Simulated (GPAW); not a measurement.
## O K ELNES/XANES of Zn2P2O7 (C2/m) from DFT

How do site, polarisation and core hole shape the O K edge of Zn2P2O7 (C2/m)?

Main program and level: GPAW 26.7.0; X-ray absorption from dipole matrix elements to empty bands, plane-wave PAW LDA.

## 1. Starting point

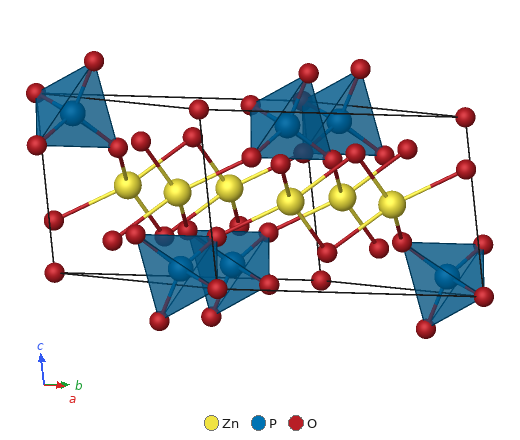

Start, viewed slightly off an axis; zinc yellow, phosphorus blue, oxygen red. This picture shows the conventional cell, with its axes. Bonds to atoms that aren't drawn are left out. Some periodic images of atoms are drawn too.

Structure file:

```cif
data_structure
_symmetry_space_group_name_H-M 'C2/m'
_symmetry_Int_Tables_number 12
_cell_length_a 6.6525
_cell_length_b 8.3886
_cell_length_c 4.5585
_cell_angle_alpha 90.000
_cell_angle_beta 104.746
_cell_angle_gamma 90.000
_cell_volume 246.01
loop_
_atom_site_label
_atom_site_type_symbol
_atom_site_symmetry_multiplicity
_atom_site_Wyckoff_symbol
_atom_site_fract_x
_atom_site_fract_y
_atom_site_fract_z
_atom_site_occupancy
Zn1 Zn 4 h 0.50000 0.80934 0.50000 1
P1 P 4 i 0.21455 0.00000 0.90708 1
O1 O 4 i 0.61989 0.00000 0.78722 1
O2 O 2 a 0.00000 0.00000 0.00000 1
O3 O 8 j 0.77813 0.84793 0.27708 1
```

## 2. The field without a hole

A plain self-consistent run shows whether there is a gap, which decides the set-up of the core-hole run.

File scf.py:

```python
import numpy as np
from ase import Atoms
from ase.parallel import parprint, paropen
from gpaw import GPAW, PW, FermiDirac, Mixer, MixerDif, setup_paths
from gpaw.test import gen
setup_paths.insert(0, '.')
gen('O', name='nch1s', xcname='LDA', corehole=(1, 0, 0), write_xml=True)
from gpaw.mpi import world
world.barrier()

atoms = Atoms('Zn2P2O7',
    cell=[[3.326265, -4.194315, 0],
     [3.326265, 4.194315, 0],
     [-1.160289, 0, 4.408351]],
    scaled_positions=[[0.690655, 0.309345, 0.5],
     [0.309345, 0.690655, 0.5],
     [0.214549, 0.214549, 0.907076],
     [0.785451, 0.785451, 0.092924],
     [0.619886, 0.619886, 0.78722],
     [0, 0, 0],
     [0.380114, 0.380114, 0.21278],
     [0.930197, 0.626059, 0.277078],
     [0.373941, 0.069803, 0.722922],
     [0.069803, 0.373941, 0.722922],
     [0.626059, 0.930197, 0.277078]],
    pbc=True)
atoms.calc = calc = GPAW(legacy_gpaw=True, mode=PW(500), xc='LDA', setups={4: 'nch1s'},
    kpts={'size': (5, 5, 6), 'gamma': True}, occupations=FermiDirac(0.05),
    charge=0, mixer=Mixer(0.1, 5, 50), maxiter=150,
    convergence={'density': 0.0001}, txt='scf.txt')
energy = atoms.get_potential_energy() + calc.get_reference_energy()
ef = calc.get_fermi_level()
out = dict(energy=energy, fermi=ef, forces=atoms.get_forces().tolist())
parprint(f'all-electron energy {energy:.4f} eV, Fermi level {ef:.4f} eV')
ev = np.array([[calc.get_eigenvalues(k, s) for k in range(len(calc.get_ibz_k_points()))] for s in range(calc.get_number_of_spins())])
out['homo'], out['lumo'], out['counts'] = ev[ev < ef].max(), ev[ev > ef].min(), sorted(set((ev < ef).sum((0, 2)).tolist()))
out['filled'] = (ev[:, 0] < ef).sum(1).tolist()
import json
with paropen('out.json', 'w') as f:
    json.dump(out, f)
```

Command:

```console
OMP_NUM_THREADS=1 mpirun -n 4 gpaw python scf.py
```

Numbers of over 12 decimals in the logs are rounded to 6 here.

Log:

```text
Input parameters:
  convergence: {density: 0.0001}
  kpts: {gamma: True,
         size: (5, 5, 6)}
  maxiter: 150
  mixer: {backend: pulay,
          beta: 0.1,
          method: separate,
          nmaxold: 5,
          weight: 50}
  mode: {ecut: 500.0,
         name: pw}
  occupations: {fixmagmom: False,
                name: fermi-dirac,
                width: 0.05}
  setups: {4: nch1s}

Initialize ...

[... PAW data sets ...]

Reference energy: -130316.371501  # eV

Spin-paired calculation

[... convergence settings ...]
Symmetries present (total): 2
  [... symmetry matrices ...]

150 k-points: 5 x 5 x 6 Monkhorst-Pack grid + [0.000000,0.000000,1/12]
48 k-points in the irreducible part of the Brillouin zone
       k-points in crystal coordinates                weights
   0:     0.00000000    0.00000000    0.00000000          1/150
   1:     0.00000000    0.00000000    0.16666667          2/150
   2:     0.00000000    0.00000000    0.33333333          2/150
   3:     0.00000000    0.00000000    0.50000000          1/150
   4:     0.20000000   -0.20000000    0.00000000          2/150
   5:     0.20000000   -0.20000000    0.16666667          4/150
   6:     0.20000000   -0.20000000    0.33333333          4/150
   7:     0.20000000   -0.20000000    0.50000000          2/150
   8:     0.20000000    0.00000000   -0.33333333          4/150
   9:     0.20000000    0.00000000   -0.16666667          4/150
          ...
  47:     0.40000000    0.40000000    0.50000000          2/150

Wave functions: Plane wave expansion
  Cutoff energy: 500.000 eV
  Number of coefficients (min, max): 3102, 3137
  Pulay-stress correction: 0.000000 eV/Ang^3 (de/decut=0.000000)
  Using FFTW library
  Wavefunction extrapolation:
    Improved wavefunction reuse through dual PAW basis

Occupation numbers: Fermi-Dirac:
  width: 0.0500  # eV

Eigensolver
   Davidson(niter=2)

Densities:
  Coarse grid: 28*28*24 grid
  Fine grid: 56*56*48 grid
  Total Charge: 0.000000

Density mixing:
  Method: separate
  Backend: pulay
  Linear mixing parameter: 0.1
  old densities: 5
  Width of damping distribution: 1.1
  Damping of long wavelength oscillations: 50

[... Hamiltonian set-up ...]
Number of atoms: 11
Number of atomic orbitals: 54
Number of bands in calculation: 50
Number of valence electrons: 76
Bands to converge: occupied

... initialized

Initializing position-dependent things.

Density initialized from atomic densities
Creating initial wave functions:
  50 bands from LCAO basis set

         PO     O
         O     Zn
                    O
             OZn
        O          OP

Atomic positions and initial magnetic moments

Positions:
   0 Zn     2.746120   -1.599334    2.204175    ( 0.0000,  0.0000,  0.0000)
   1 Zn     2.746120    1.599334    2.204175    ( 0.0000,  0.0000,  0.0000)
   2 P      0.374823   -0.000000    3.998709    ( 0.0000,  0.0000,  0.0000)
   3 P      5.117418   -0.000000    0.409642    ( 0.0000,  0.0000,  0.0000)
   4 O      3.210408    0.000000    3.470342    ( 0.0000,  0.0000,  0.0000)
   5 O      0.000000    0.000000    0.000000    ( 0.0000,  0.0000,  0.0000)
   6 O      2.281833    0.000000    0.938009    ( 0.0000,  0.0000,  0.0000)
   7 O      4.855029   -1.275651    1.221457    ( 0.0000,  0.0000,  0.0000)
   8 O      0.637212   -1.275651    3.186894    ( 0.0000,  0.0000,  0.0000)
   9 O      0.637212    1.275651    3.186894    ( 0.0000,  0.0000,  0.0000)
  10 O      4.855029    1.275651    1.221457    ( 0.0000,  0.0000,  0.0000)

Unit cell:
           periodic     x           y           z      points  spacing
  1. axis:    yes    3.326265   -4.194315    0.000000    28     0.1823
  2. axis:    yes    3.326265    4.194315    0.000000    28     0.1823
  3. axis:    yes   -1.160289    0.000000    4.408351    24     0.1837

  Lengths:   5.353160   5.353160   4.558490
  Angles:   99.100011  99.100011 103.168262

Effective grid spacing dv^(1/3) = 0.1870

iter:   1   -84.404577
iter:   2   -80.786189   -0.34  -0.87
iter:   3   -76.539429   -0.57  -0.97
iter:   4   -76.612137   -1.38  -1.36
iter:   5   -76.458891   -2.08  -1.56
iter:   6   -76.421666   -3.32  -2.17
iter:   7   -76.416411   -3.52  -2.42
iter:   8   -76.416203c  -4.23  -2.76
iter:   9   -76.416344c  -3.86  -2.92
iter:  10   -76.415028c  -4.53  -2.94
iter:  11   -76.414994c  -5.16  -3.32
iter:  12   -76.414952c  -5.97  -3.51
iter:  13   -76.414943c  -6.39  -3.64
iter:  14   -76.414939c  -7.19  -4.12c
iter:  15   -76.414938c  -7.09  -4.24c
iter:  16   -76.414938c  -8.47c -4.76c

Converged after 16 iterations.

Dipole moment: (0.000000, -0.000000, 0.000000) |e|*Ang

Energy contributions relative to reference atoms: (reference = -130316.371501)

Kinetic:        +63.141976
Potential:      -50.619071
External:        +0.000000
XC:             -88.835633
Entropy (-ST):   -0.000000
Local:           -0.102210
SIC:             +0.000000
--------------------------
Free energy:    -76.414938
Extrapolated:   -76.414938

Showing only first 2 kpts
 Kpt  Band  Eigenvalues  Occupancy
  0    36      2.43675    2.00000
  0    37      2.65240    2.00000
  0    38      6.65559    0.00000
  0    39      9.72712    0.00000

  1    36      2.50289    2.00000
  1    37      2.68277    2.00000
  1    38      7.11703    0.00000
  1    39      9.69103    0.00000

Fermi level: 4.28239

Gap: 3.500 eV
Transition (v -> c):
  (s=0, k=3, n=37, [0.00, 0.00, 0.50]) -> (s=0, k=0, n=38, [0.00, 0.00, 0.00])
Direct/indirect transitions are different
Direct gap: 4.003 eV
Transition at: (s=0, k=0, n=37, [0.00, 0.00, 0.00])

Forces in eV/Ang:
  0 Zn   -0.00000    0.07302   -0.00000
  1 Zn   -0.00000   -0.07302   -0.00000
  2 P    -0.03806    0.00000    0.01277
  3 P     0.03806    0.00000   -0.01277
  4 O    -0.23892    0.00000   -0.43470
  5 O     0.00000    0.00000    0.00000
  6 O     0.23892    0.00000    0.43470
  7 O     0.10190   -0.29910    0.27598
  8 O    -0.10190   -0.29910   -0.27598
  9 O    -0.10190    0.29910   -0.27598
 10 O     0.10190    0.29910    0.27598
Scalar-relativistic atomic LDA calculation for O (Oxygen, Z=8)
Core hole in 1s state (1s occupation: 2.0)
300 radial gridpoints.
|------------------------------------------------|
|------------------------------------------------|
[... the atom generator's iteration count ...]

Energy contributions:
-------------------------
Kinetic:      +74.266897
XC:            -7.772280
Potential:   -141.018865
-------------------------
Total:        -74.524248

state      eigenvalue         ekin         rmax
-----------------------------------------------
1s^2.0 :   -18.772897    28.821965        0.130
2s^2.0 :    -0.872866     3.204810        0.874
2p^4.0 :    -0.337925     2.553337        0.813
-----------------------------------------------
(units: Bohr and Hartree)

Generating PAW setup
Kinetic energy of the core from tauc = 57.689706
Cutoffs:
rc(s)=1.300
rc(p)=1.130
rc(d)=1.170
rc(vbar)=1.300
rc(comp)=1.260
rc(nct)=1.300

Kinetic energy of the core states: 57.643930
Charge: 0.0
Core electrons: 2.0
Valence electrons: 6.0
Pseudo-core charge: 0.000776
Shape function alpha=6.299
Pseudo-electron charge 5.666261
state    eigenvalue         norm
--------------------------------
2s(2) :    -0.872866     1.079797
*s    :     0.127134
2p(4) :    -0.337925     0.876472
*p    :     0.662075
*d    :     0.000000
--------------------------------

Diagonalizing with gridspacing h=0.050

state   all-electron     PAW
-------------------------------
2s:      -0.872866    -0.873954
2p:      -0.337925    -0.341740
*d:                    0.050276
*f:                    0.077289
-------------------------------
all-electron energy -130392.7864 eV, Fermi level 4.2824 eV
```

Run time: 52 s. Hardware: 4 MPI ranks of Arm Neoverse V1, shared host; peak memory 0.27 GiB; 3.4 min of CPU time.

The mesh shows a gap of 3.50 eV, so the hole is first treated in a charged cell, without the excited electron.

## 3. Spectrum without a core hole, O atom 5

This cheap baseline ignores the attraction of the hole: it shows the absorber's empty states as they are in the ground state. The data set with a hole of occupation 0 only carries the core orbital.

The absorber has 1 P at 1.54 Å (terminal, site symmetry m).

File xas.py:

```python
import numpy as np
from ase import Atoms
from ase.parallel import parprint, paropen
from gpaw import GPAW, PW, FermiDirac, Mixer, MixerDif, setup_paths
from gpaw.test import gen
setup_paths.insert(0, '.')
gen('O', name='nch1s', xcname='LDA', corehole=(1, 0, 0), write_xml=True)
from gpaw.mpi import world
world.barrier()

atoms = Atoms('Zn2P2O7',
    cell=[[3.326265, -4.194315, 0],
     [3.326265, 4.194315, 0],
     [-1.160289, 0, 4.408351]],
    scaled_positions=[[0.690655, 0.309345, 0.5],
     [0.309345, 0.690655, 0.5],
     [0.214549, 0.214549, 0.907076],
     [0.785451, 0.785451, 0.092924],
     [0.619886, 0.619886, 0.78722],
     [0, 0, 0],
     [0.380114, 0.380114, 0.21278],
     [0.930197, 0.626059, 0.277078],
     [0.373941, 0.069803, 0.722922],
     [0.069803, 0.373941, 0.722922],
     [0.626059, 0.930197, 0.277078]],
    pbc=True)
atoms.calc = calc = GPAW(legacy_gpaw=True, mode=PW(500), xc='LDA', setups={4: 'nch1s'},
    kpts={'size': (5, 5, 6), 'gamma': True}, occupations=FermiDirac(0.02),
    charge=0, mixer=Mixer(0.1, 5, 50), maxiter=150,
    convergence={'density': 0.0001}, txt='scf.txt')
energy = atoms.get_potential_energy() + calc.get_reference_energy()
ef = calc.get_fermi_level()
out = dict(energy=energy, fermi=ef, forces=atoms.get_forces().tolist())
parprint(f'all-electron energy {energy:.4f} eV, Fermi level {ef:.4f} eV')
ev = np.array([[calc.get_eigenvalues(k, s) for k in range(len(calc.get_ibz_k_points()))] for s in range(calc.get_number_of_spins())])
out['homo'], out['lumo'], out['counts'] = ev[ev < ef].max(), ev[ev > ef].min(), sorted(set((ev < ef).sum((0, 2)).tolist()))
out['filled'] = (ev[:, 0] < ef).sum(1).tolist()

from ase.units import Ha
from gpaw.xas import dipole_matrix_elements
nb = int(calc.get_number_of_electrons() / 2) + 76
top, nb = nb, nb + 8 + nb // 12
nscf = calc.fixed_density(kpts={'size': (4, 4, 4), 'gamma': True}, nbands=nb,
    convergence={'bands': top, 'eigenstates': 1e-5}, maxiter=60, txt='nscf.txt')
cell = atoms.cell.array
ops = [cell.T @ U.T @ np.linalg.inv(cell.T) for U in nscf.wfs.kd.symmetry.op_scc]
filled = [38]  # bands filled in the ground state, by spin
E = np.arange(-25, 34, 0.1)
fwhm = np.interp(E, [4, 25], [0.9, 3.5])
Y, X, zero, highest = 0, 0, 1e9, 1e9
for spin in range(nscf.get_number_of_spins()):
    wfs = nscf.wfs
    A = dipole_matrix_elements(wfs.setups[4])
    eps = np.zeros((wfs.kd.nibzkpts, nb))
    d = np.zeros((3, A.shape[1], wfs.kd.nibzkpts, nb), complex)
    for kpt in wfs.kpt_u:
        if kpt.s == spin and 4 in kpt.P_ani:
            eps[kpt.k] = kpt.eps_n * Ha
            d[:, :, kpt.k] = (kpt.weight * wfs.nspins / 2) ** 0.5 * np.inner(A, kpt.P_ani[4])
    world.sum(eps)
    world.sum(d)
    T = np.einsum('amkn,bmkn->abkn', d, d.conj()).real
    T = sum(np.einsum('ai,ijkn,bj->abkn', R, T, R) for R in ops) / len(ops)
    empty = np.ones_like(eps, bool) & (np.arange(nb) >= filled[spin])
    zero, highest = min(zero, eps[empty].min()), min(highest, eps[:, top - 1].min())
    lines = [(eps, T, empty)] if spin == 0 else lines + [(eps, T, empty)]
for eps, T, empty in lines:
    f = np.einsum('aakn->akn', T).reshape(3, -1)
    x = eps.ravel() - zero
    w = np.interp(x, E, fwhm) / 2.35482
    g = np.exp(-0.5 * ((E[:, None] - x) / w) ** 2) / (w * (2 * np.pi) ** 0.5)
    Y = Y + (f * empty.ravel()) @ g.T
    X = X + (f * ~empty.ravel()) @ g.T
out.update(E=E.round(2).tolist(), xas=Y.tolist(), xes=X.tolist(), zero=zero, valid=highest - zero, nk=len(eps), nb=nb)
for i in range(0, len(E), 10):
    parprint(f'{E[i]:7.2f}', *(f'{v:10.3e}' for v in Y[:, i]))
import json
with paropen('out.json', 'w') as f:
    json.dump(out, f)
```

Command:

```console
OMP_NUM_THREADS=1 mpirun -n 4 gpaw python xas.py
```

Log:

```text
Input parameters:
  convergence: {density: 0.0001}
  kpts: {gamma: True,
         size: (5, 5, 6)}
  maxiter: 150
  mixer: {backend: pulay,
          beta: 0.1,
          method: separate,
          nmaxold: 5,
          weight: 50}
  mode: {ecut: 500.0,
         name: pw}
  occupations: {fixmagmom: False,
                name: fermi-dirac,
                width: 0.02}
  setups: {4: nch1s}

Initialize ...

[...]
*p    :     0.662075
*d    :     0.000000
--------------------------------

Diagonalizing with gridspacing h=0.050

state   all-electron     PAW
-------------------------------
2s:      -0.872866    -0.873954
2p:      -0.337925    -0.341740
*d:                    0.050276
*f:                    0.077289
-------------------------------
all-electron energy -130392.7864 eV, Fermi level 4.0824 eV
[...]
32.00  6.592e-05  7.093e-05  8.183e-05
  33.00  6.286e-05  6.942e-05  7.809e-05
[key lines of the parts left out:]
Converged after 16 iterations.
Dipole moment: (-0.000000, -0.000000, 0.000000) |e|*Ang
Free energy:    -76.414938
Fermi level: 4.08239
```

It took 1.7 min on 4 MPI ranks; peak memory 0.38 GiB; 6.7 min of CPU time.

The O K spectrum, O atom 5, no core hole (energy from the lowest empty level; intensity scaled to a mean of 1 over the first 20 eV; polarised curves are means over the symmetry-equivalent atoms):

```csv
E (eV),isotropic,ε ∥ x,ε ∥ y,ε ∥ z
-2.0,0.00,0.00,0.00,0.00
-0.5,0.00,0.00,0.00,0.00
1.0,0.14,0.07,0.17,0.18
2.5,0.80,0.12,1.51,0.78
4.0,0.63,0.89,0.50,0.50
5.5,1.82,1.63,1.49,2.33
7.0,1.81,1.53,2.05,1.85
8.5,2.14,1.66,2.15,2.62
10.0,1.78,1.40,1.63,2.30
11.5,1.06,1.36,1.09,0.73
13.0,0.83,0.88,1.02,0.59
14.5,0.73,0.86,0.78,0.53
16.0,0.54,0.66,0.56,0.38
17.5,0.52,0.68,0.41,0.47
19.0,0.53,0.65,0.32,0.62
20.5,0.57,0.64,0.34,0.72
22.0,0.56,0.59,0.37,0.71
23.5,0.58,0.58,0.42,0.73
25.0,0.68,0.61,0.53,0.89
26.5,0.82,0.68,0.75,1.03
28.0,0.90,0.76,0.90,1.03
29.5,0.89,0.82,0.87,0.98
31.0,0.84,0.78,0.80,0.94
```

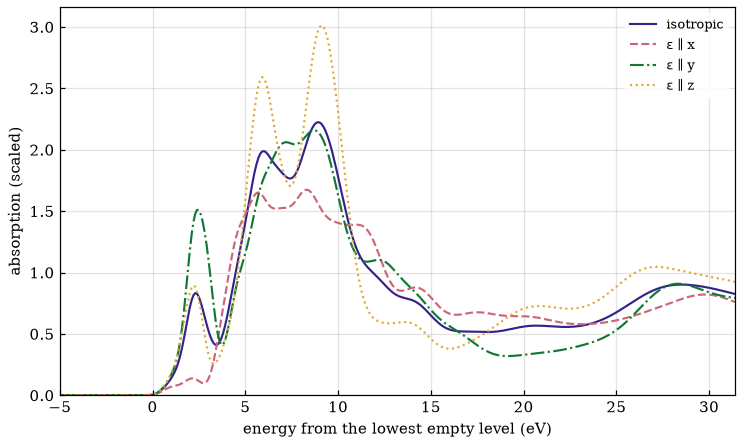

The O K edge, O atom 5, no core hole: main maxima at 2.3, 6.0 and 8.9 eV.

Main maxima below 24 eV (height): 2.3 eV (0.83), 6.0 eV (1.99) and 8.9 eV (2.22). A K edge sees empty p states on the absorber.

The same matrix elements for filled bands give the O K emission of O atom 5 (ground-state approximation; energy from the lowest empty level, largest value 1):

| E (eV) | emission |
| --- | --- |
| -24.0 | 0.01 |
| -22.5 | 0.00 |
| -21.0 | 0.02 |
| -19.5 | 0.00 |
| -18.0 | 0.00 |
| -16.5 | 0.00 |
| -15.0 | 0.00 |
| -13.5 | 0.00 |
| -12.0 | 0.05 |
| -10.5 | 0.22 |
| -9.0 | 0.37 |
| -7.5 | 0.38 |
| -6.0 | 0.54 |
| -4.5 | 0.96 |
| -3.0 | 0.03 |
| -1.5 | 0.00 |
| 0.0 | 0.00 |
| 1.5 | 0.00 |
| 3.0 | 0.00 |

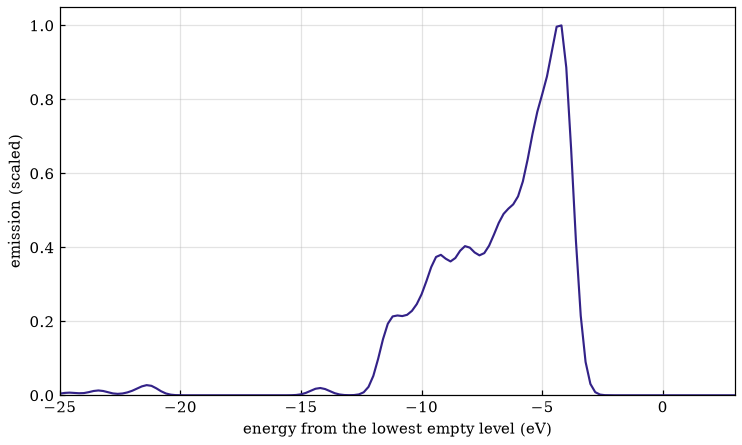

X-ray emission from the filled bands.

Emission maxima: -4.2 eV (1.00).

(Continued in part 2 of 5.)

[Banner, clock and machine lines of the logs are left out without a mark of their own.]

[Logs are printed without paths, hosts, clocks, repeated set-up lines and the standing remarks that a program may print on its own settings, such as how far it seeks lower states.]

[Hosts, paths, dates, database ids (printed as entryN), source tags and the programs' standing remarks are cut or masked in the printed files.]

[Lists of maxima count a maximum above −3 eV only where it reaches 4 % of the highest in the window and stands out from its surroundings by 2 % of it (1.5 % where it reaches 55 %); shoulders and weaker maxima are passed over, and of the rest the first, up to two pre-edge ones and the few strongest are named.]
